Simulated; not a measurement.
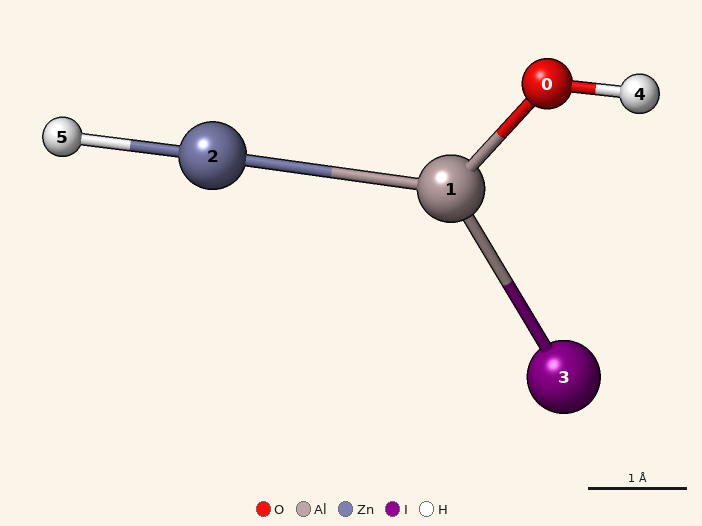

Starting geometry of the run. Atoms are numbered from 0, in the order of the input.

Input file:

```yaml
crystal:
  periodic: [false, false, false]
  atoms:
    - {symbol: O, position_ang: [-0.223178, 1.531167, -1.002081]}
    - {symbol: Al, position_ang: [-0.293476, -0.016004, -0.313055]}
    - {symbol: Zn, position_ang: [1.164286, -0.649418, 1.592065]}
    - {symbol: I, position_ang: [-1.946261, -1.600759, -1.332024]}
    - {symbol: H, position_ang: [-0.773042, 1.805787, -1.735955]}
    - {symbol: H, position_ang: [2.071671, -1.070773, 2.791060]}
basis:
  gaussian: {orbitals: def2-SVP}
hamiltonian: {xc: {name: revPBE}, dispersion: d3bjatm}
md: {timestep: 1 fs, n_steps: 50, ensemble: nve, temperature: 700, initial_velocities: maxwell_boltzmann, seed: 383}
```

Command:

```sh
dft run in.yaml --threads 2 --pin off --events-out ev --progress --plain --max-ram 32768MiB --backend cpu
```

What the program printed (its end):

```
mean field -65184.58409596 eV, -2395.4892818286 hartree, gradient 2.4e-5 eV, S^2 0.000000; 1 other end points of the search recorded, 0 dependent functions left out
the calculation of the forces begins
reference -65184.58415435 eV, -2395.4892839742 hartree; 39, 39 occupied and 60, 60 virtual orbitals, 1126 factors
md step    50: t =    50.00 fs  T =   255.3 K  F+E_penalty+E_count = -65184.85884146 eV  E_kin = 0.132022 eV  conserved = -65184.72681919 eV  (28 SCF iters, 3 dispersion substeps)
Total energy: -65184.85889985 eV, -2395.4993806851 hartree
Atom 0 at    -0.301377     1.716751    -1.078041 Å, force     0.958406     0.371947     0.562094 eV/Å
Atom 1 at    -0.175905     0.170952    -0.481013 Å, force    -0.249108    -1.943642     0.920125 eV/Å
Atom 2 at     1.133023    -0.717253     1.612264 Å, force    -0.254484     0.061829    -0.445908 eV/Å
Atom 3 at    -1.942385    -1.629533    -1.298702 Å, force     0.492808     0.482190     0.152298 eV/Å
Atom 4 at    -0.816535     2.273009    -1.629999 Å, force    -0.895557     0.833247    -0.996767 eV/Å
Atom 5 at     1.749012    -1.465555     2.881306 Å, force    -0.052065     0.194429    -0.191843 eV/Å
Dipole moment:     0.321492     0.474706     0.073156 e Å
```

Self-consistency was reached.

Cost: the calculation behind this (6 atoms in its input) needed 65 s on 2 threads of AMD EPYC 7R13. The host was shared, so the time is rough. The program was a development build.
